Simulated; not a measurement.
# Calculations on BNH₆O

## 1. Relaxation

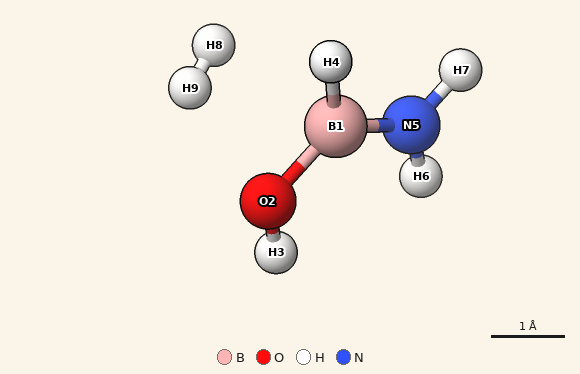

BNH$_{6}$O, before the relaxation. A ball-and-stick model, seen at a tilt.

The run was meant to prepare an end point of a later path (reaction) calculation, from a guessed geometry; whether the relaxed structure still is that end point isn't judged here.

Level of theory: RKS B3LYP-D4/def2-SVP.

The input:
```yaml
crystal:
  periodic: [false, false, false]
  atoms:
    - { symbol: B, position_ang: [-0.10225, -0.143331, 0.045942] }
    - { symbol: O, position_ang: [-0.029428, -0.467355, 1.394757] }
    - { symbol: H, position_ang: [-0.882648, -0.67857, 1.7933] }
    - { symbol: H, position_ang: [0.941962, 0.093203, -0.50847] }
    - { symbol: "N", position_ang: [-1.295117, -0.151569, -0.69871] }
    - { symbol: H, position_ang: [-2.21473, -0.342122, -0.31404] }
    - { symbol: H, position_ang: [-1.308124, 0.060517, -1.68825] }
    - { symbol: H, position_ang: [-0.204746, 2.137893, 0.790839] }
    - { symbol: H, position_ang: [-0.06692, 1.752636, 1.380231] }
basis:
  gaussian: { orbitals: def2-SVP }
hamiltonian:
  xc: b3lyp
  dispersion: d4
relax:
  f_tol: 0.03
  max_steps: 50
```

Run as
```bash
dft run input.yaml --threads 1 --pin off --max-ram 2048MiB --backend cpu --events-out ev --progress --plain --runs-dir out
```

> Where does the relaxation end?

The atom that moves furthest after the best rigid fit is H8 (2.22 Å). By element the largest moves are H 2.22 Å, O 1.00 Å, N 0.75 Å, B 0.52 Å. Some distances before and after: H8–H9 0.717 → 0.763 Å, B1–O2 1.389 → 1.371 Å. Over 33 accepted moves (36 points after the start) the energy falls by 5.70 kcal/mol. The largest force component goes from 1.4 to 0.023 eV/Å. The line search rejected the trial steps at points 6, 11, 33 of the run, counted from 0.

History of the run:

```tsv
step	E − E(0), kcal/mol	largest force component, eV/Å	note
0	0.00	1.3667	
1	-3.21	0.3239	
2	-4.31	0.1414	
3	-4.74	0.1203	
4	-4.78	0.5869	
5	-5.04	0.3065	
6	-4.44	1.1687	rejected
7	-5.21	0.1303	
8	-5.26	0.3697	
9	-5.38	0.1442	
10	-5.46	0.1184	
11	-5.41	0.4164	rejected
13	-5.53	0.0887	
14	-5.57	0.1748	
15	-5.59	0.1281	
17	-5.64	0.0686	
18	-5.65	0.0738	
20	-5.66	0.0528	
21	-5.67	0.0385	
22	-5.68	0.0554	
24	-5.68	0.0355	
25	-5.68	0.0389	
26	-5.69	0.0369	
28	-5.69	0.0418	
29	-5.69	0.0524	
31	-5.70	0.0402	
32	-5.70	0.0318	
33	-5.68	0.1571	rejected
35	-5.70	0.0376	
36	-5.70	0.0234
```

The structure at the end:

```xyz
9

B    -0.3001   -0.1871   -0.4346
O    -0.2884    0.3176    0.8403
H    -1.1177    0.2070    1.3229
H     0.7189   -0.0737   -1.0731
N    -1.4149   -0.8156   -1.0212
H    -2.3098   -0.9548   -0.5650
H    -1.3855   -1.1777   -1.9658
H     0.5071    2.7508    2.8042
H     0.4284    2.1948    2.2879
```

After the run, drawn alike:

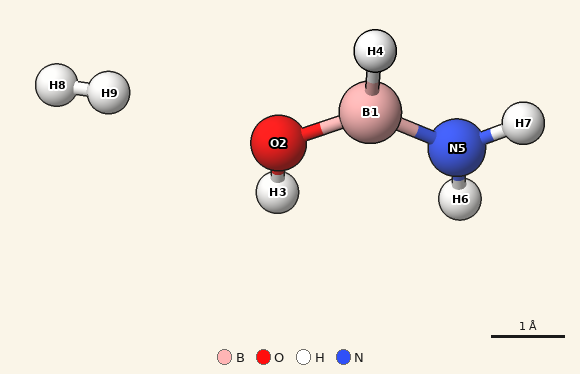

Limits of the set-up: the start holds two separate molecules, 2.2 Å apart at their closest, whose relative position is a soft coordinate.

## 2. Relaxation

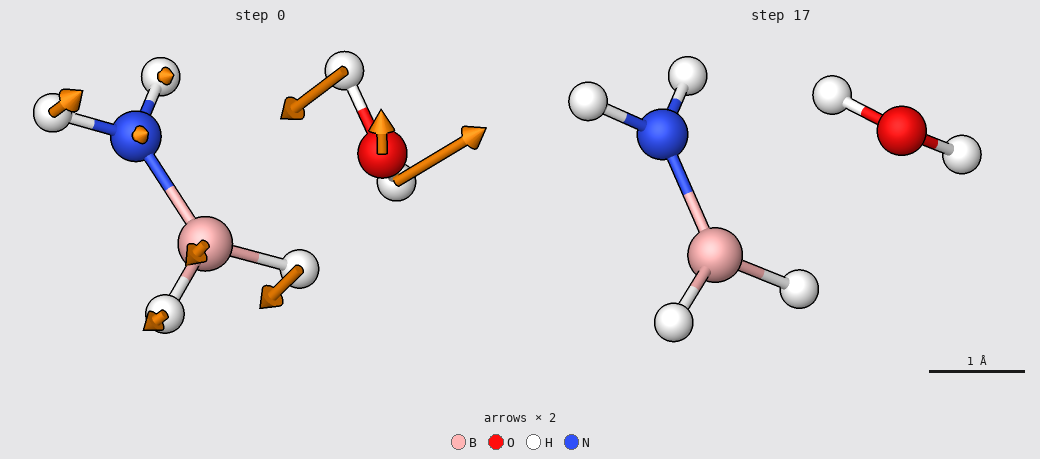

The structure of BNH6O before (left) and after (right) a relaxation, at one scale. The orange arrows give the displacements, magnified 2 times.

Style: ball-and-stick. Shown at a tilt.

The run was meant to prepare an end point of a later path (reaction) calculation, from a guessed geometry; whether the relaxed structure still is that end point isn't judged here.

All numbers below come from an electronic-structure code, RKS B3LYP-D4/def2-SVP.

Input
```yaml
crystal:
  periodic: [false, false, false]
  atoms:
    - { symbol: B, position_ang: [-0.032082, 0.387499, -0.416508] }
    - { symbol: O, position_ang: [-0.08581, 0.123202, 2.184429] }
    - { symbol: H, position_ang: [-1.001215, -0.176638, 2.096432] }
    - { symbol: H, position_ang: [0.864808, -0.402325, -0.542178] }
    - { symbol: "N", position_ang: [-1.324281, 0.036436, -0.808474] }
    - { symbol: H, position_ang: [-1.550647, -0.881238, -1.17389] }
    - { symbol: H, position_ang: [-2.112399, 0.672819, -0.796376] }
    - { symbol: H, position_ang: [0.172554, 1.513975, -0.057746] }
    - { symbol: H, position_ang: [-0.092929, 0.987569, 1.709911] }
basis:
  gaussian: { orbitals: def2-SVP }
hamiltonian:
  xc: b3lyp
  dispersion: d4
relax:
  f_tol: 0.03
  max_steps: 50
```

Command:
```bash
dft run input.yaml --threads 1 --pin off --max-ram 2048MiB --backend cpu --events-out ev --progress --plain --runs-dir out
```

### What changed between the two?

The largest move after the best rigid fit is that of H9, 0.64 Å. By element the largest moves are H 0.64 Å, O 0.25 Å, B 0.19 Å, N 0.11 Å. Near-neighbour distances that change, for instance: O2–H9 0.986 → 0.967 Å, B1–H8 1.200 → 1.207 Å. After 11 accepted moves (17 points after the start) the energy has fallen by 1.70 kcal/mol. Largest force component: 0.73 eV/Å at the start, 0.0098 eV/Å at the end. The line search rejected the trial steps at points 2, 7, 11, 12, 14, 16 of the run, counted from 0. The forces were under the threshold at step 10 (counted from 0), but the run went on from there.

## 3. Path

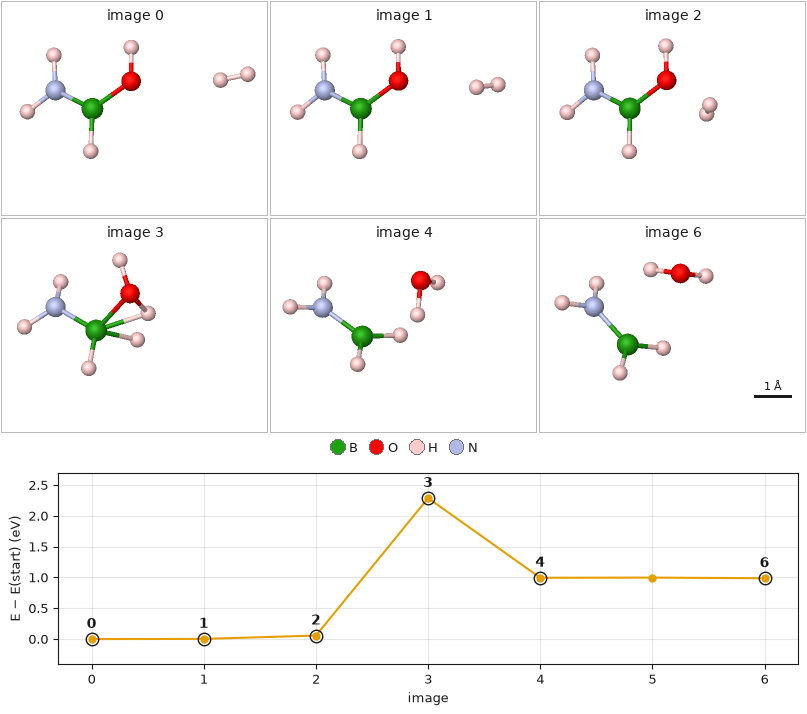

NEB run on BNH6O, made up at the start of BNH4O and H2. Images are numbered from 0 (start) to 6 (end). The picture is a ball-and-stick view, seen at a tilt.

These are results of RKS B3LYP-D4/def2-SVP, not measurements. Run with 5 movable images; climbing image; force threshold 0.05 eV/Å; iteration limit 60; starting path through a guess of the saddle point.

Question: Describe the mechanism and the energy profile.

Answer: The energy climbs by 2.29 eV to image 3 and then falls by 1.30 eV, so the end point sits at +0.99 eV. Breaking: B–O (1.37 → 2.93 Å), H–H (0.76 → 2.85 Å). Forming: B–H (4.45 → 1.21 Å), H–O (2.48 → 0.97 Å). The band converged in 45 iterations, with a climbing image at the top. At the top, the vibrational analysis gives one imaginary mode (1424i cm⁻¹), as a transition state must have.

Limits of the set-up: the start holds two separate molecules, 2.5 Å apart at their closest, whose relative position is a soft coordinate.

Wall-clock times: B3LYP-D4/def2-SVP relaxation (2 runs, 9 atoms), 20 to 39 s each; B3LYP-D4/def2-SVP vibrational analysis, 41 s; B3LYP-D4/def2-SVP path search (9 atoms), 3.6 min. They ran on one thread of Intel Xeon 6975P-C (Granite Rapids). This isn't a like-for-like benchmark. The hosts were shared, so the times are rough. The program was a development build.
